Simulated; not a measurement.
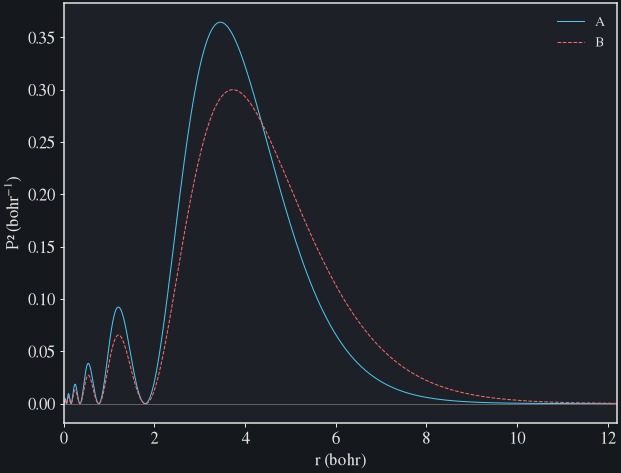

Two charge states of protactinium were computed: Pa in [Rn] 5f2 6d1 7s2 (high spin); Pa⁺ in [Rn] 5f2 7s2 (high spin). All numbers are computed, not measured: scalar-relativistic Kohn-Sham, r2SCAN, spin-polarised, spherical densities, finite nucleus (the in-house radial solver).

The plot shows P² of the 7s down orbital in both runs (large components where relativistic).

Which curve belongs to which run?

Answer. A is Pa⁺ in [Rn] 5f2 7s2 (high spin) (⟨r⟩ = 3.85 bohr, eigenvalue −9.61 eV); B is Pa in [Rn] 5f2 6d1 7s2 (high spin) (⟨r⟩ = 4.36 bohr, eigenvalue −3.85 eV). Fewer electrons screen less, so the orbital shrinks.

Timing: of two timed runs behind this, the shorter needed 0.29 s of wall time and the longer 0.31 s, on one thread (processor not recorded).
